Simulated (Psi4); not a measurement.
# CsBr (SMILES [Br][Cs]) at MP2/def2-TZVPP (core potential)

Aim: the vertical singlet–triplet gap of CsBr at MP2/def2-TZVPP (core potential), from 2 runs. 

The results are computed with Psi4 1.11.

## Step 1: The structure to begin with

CsBr: 2 atoms, total charge 0, spin state singlet. SMILES: `[Br][Cs]`. The bond length is the measured one.

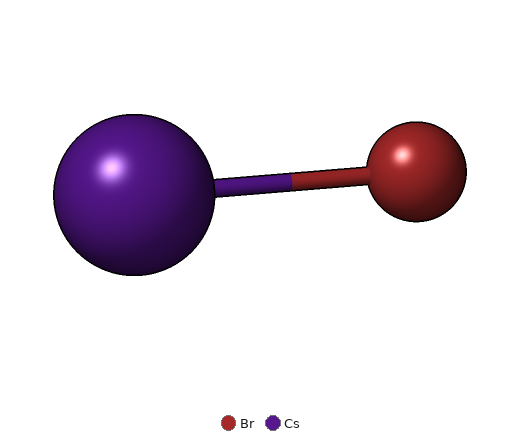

Viewed from a chosen angle; bromine red, caesium purple.

## Step 2: The energy at MP2/def2-TZVPP (core potential)

Input file brcs.dat:

```
memory 1.6 GB

molecule geom {
  Br     0.000000     0.000000     0.000000
  Cs     0.000000     0.000000     3.072251
  symmetry c1
}

set {
  puream true
  e_convergence 1e-09
  d_convergence 1e-08
  scf_type pk
  num_frozen_docc 9
  mp2_type conv
}

E, wfn = energy("mp2/def2-TZVPP", return_wfn=True)
print_variables()
```

Command:

```bash
$ psi4 -n 1 brcs.dat brcs.out
```

brcs.out:

```text
[...]
    !!!  WARNING: ECP capability is in beta. Please check occupations closely.  !!!
[...]
  Running in c1 symmetry.
[...]
  Nuclear repulsion =   54.256901978728301
[...]
  Multiplicity = 1
[...]
  Nalpha       = 22
  Nbeta        = 22
[...]
    Number of basis functions: 84
[...]
   @RHF iter   1: -2592.06821854787722   -2.18224e+00   1.52279e-02 ADIIS/DIIS
[...]
   @RHF iter  10: -2592.36719723563556   -8.18545e-12   4.82152e-09 DIIS
[...]
    Orbital Energies [Eh]
    ---------------------
    Doubly Occupied:
       1A   -489.881861     2A    -65.025027     3A    -58.379403
       4A    -58.379403     5A    -58.379336     6A     -9.698406
       7A     -7.306361     8A     -7.306301     9A     -7.306301
      10A     -3.047100    11A     -3.047100    12A     -3.047031
      13A     -3.047013    14A     -3.047013    15A     -1.311303
      16A     -0.864831    17A     -0.677988    18A     -0.677988
      19A     -0.670466    20A     -0.313086    21A     -0.309186
      22A     -0.309186
[...]
  @RHF Final Energy: -2592.36719723563556
   => Energetics <=
    Nuclear Repulsion Energy =             54.2569019787283011
    One-Electron Energy =               -3729.1848174536257829
    Two-Electron Energy =                1082.5607182392620871
    Total Energy =                      -2592.3671972356351034
[...]
 Multipole Moments:
 ------------------------------------------------------------------------------------
     Multipole            Electronic (a.u.)      Nuclear  (a.u.)        Total (a.u.)
 ------------------------------------------------------------------------------------
 L = 1.  Multiply by 2.5417464519 to convert [e a0] to [Debye]
 Dipole X            :         -0.0000000            0.0000000           -0.0000000
 Dipole Y            :          0.0000000            0.0000000            0.0000000
 Dipole Z            :        112.5142951         -108.0274640            4.4868311
 Magnitude           :                                                    4.4868311
[...]
	SCS-MP2 Total Energy (a.u.)        : -2592.76482864358877
	SOS-MP2 Total Energy (a.u.)        : -2592.72389775473039
	SCSN-MP2 Total Energy (a.u.)       : -2592.58331232880619
[...]
	SOS-PI-MP2 Total Energy (a.u.)     : -2592.78334784124627
[...]
	MP2 Total Energy (a.u.)            : -2592.78724033478920
[...]
```

Wall time 2.9 s (1 thread of Intel Xeon 6975P-C (Granite Rapids), shared host); peak memory 0.4 GiB.

## Step 3: The triplet

Input file calc.inp:

```
memory 1600 mb

molecule molecule1 {
  0 3
  Br     0.000000     0.000000     0.000000
  Cs     0.000000     0.000000     3.072251
  units angstrom
  symmetry c1
  no_reorient
  no_com
}

set {
  basis           def2-TZVPP
  reference       uhf
  puream          true
  e_convergence   1e-09
  d_convergence   1e-08
  scf_type        pk
  num_frozen_docc 9
  mp2_type        conv
  maxiter         100
}

energy('mp2')
```

Command:

```bash
$ psi4 -i calc.inp -o calc.out -n 1
```

calc.out:

```text
[...]
    !!!  WARNING: ECP capability is in beta. Please check occupations closely.  !!!
[...]
  Running in c1 symmetry.
[...]
  Nuclear repulsion =   54.256901978728301
[...]
  Multiplicity = 3
[...]
  Nalpha       = 23
  Nbeta        = 21
[...]
    Number of basis functions: 84
[...]
   @UHF iter   1: -2592.03035200466593   -2.14419e+00   1.37339e-02 DIIS/ADIIS
[...]
   @UHF iter  14: -2592.22752537787937   -1.36424e-11   3.22219e-09 DIIS
[...]
   @S^2 Observed:                2.009387129E+00
[...]
    Orbital Energies [Eh]
    ---------------------
    Alpha Occupied:
       1A   -490.095961     2A    -65.237259     3A    -58.597501
       4A    -58.589975     5A    -58.589975     6A     -9.913263
       7A     -7.537217     8A     -7.513483     9A     -7.513483
      10A     -3.270707    11A     -3.265110    12A     -3.265110
      13A     -3.248820    14A     -3.248820    15A     -1.329168
      16A     -1.092312    17A     -0.712579    18A     -0.687634
      19A     -0.687634    20A     -0.548872    21A     -0.492722
      22A     -0.492722    23A     -0.122478
    Alpha Virtual:
      24A      0.016877    25A      0.016877    26A      0.024488
[...]
  @UHF Final Energy: -2592.22752537787937
   => Energetics <=
    Nuclear Repulsion Energy =             54.2569019787283011
    One-Electron Energy =               -3721.8120781758689191
    Two-Electron Energy =                1075.3276508192609526
    Total Energy =                      -2592.2275253778798287
  UHF NO Occupations:
  HONO-2 :   21  A 1.9963402
  HONO-1 :   22  A 1.0000000
[...]
 Multipole Moments:
 ------------------------------------------------------------------------------------
     Multipole            Electronic (a.u.)      Nuclear  (a.u.)        Total (a.u.)
 ------------------------------------------------------------------------------------
 L = 1.  Multiply by 2.5417464519 to convert [e a0] to [Debye]
 Dipole X            :         -0.0000053            0.0000000           -0.0000053
 Dipole Y            :          0.0000024            0.0000000            0.0000024
 Dipole Z            :        -53.4723221           52.2514168           -1.2209053
 Magnitude           :                                                    1.2209053
[...]
	SCS-MP2 Total Energy (a.u.)        : -2592.60031419557436
	SOS-MP2 Total Energy (a.u.)        : -2592.56186817953494
	SCSN-MP2 Total Energy (a.u.)       : -2592.43052034256834
[...]
	SOS-PI-MP2 Total Energy (a.u.)     : -2592.61759197981064
[...]
	MP2 Total Energy (a.u.)            : -2592.62148242737749
[...]
```

It took 3.9 s on 1 thread of Intel Xeon 6975P-C (Granite Rapids), shared host; peak memory 0.4 GiB.

## Step 4: Outcome

Level: MP2/def2-TZVPP (core potential), 9 core orbitals frozen.

| quantity | value |
| --- | --- |
| singlet: total energy | -2592.78724 Eh |
| singlet: HOMO energy (Hartree–Fock orbitals) | -8.41 eV |
| singlet: LUMO energy (Hartree–Fock orbitals) | -0.21 eV |
| singlet: HOMO–LUMO gap (Hartree–Fock orbitals) | 8.20 eV |
| singlet: correlation energy (9 core orbitals frozen) | -420.0 mEh |
| triplet: total energy | -2592.62148 Eh |
| triplet: HOMO energy (Hartree–Fock orbitals) (highest over α and β) | -3.33 eV |
| triplet: LUMO energy (Hartree–Fock orbitals) (lowest over α and β) | -2.39 eV |
| triplet: correlation energy (9 core orbitals frozen) | -394.0 mEh |
| triplet: ⟨S²⟩ of the reference determinant | 2.009 |
| vertical energy of the triplet above the singlet | 4.511 eV |

At this shape the triplet lies 4.51 eV (435 kJ/mol) above the singlet.
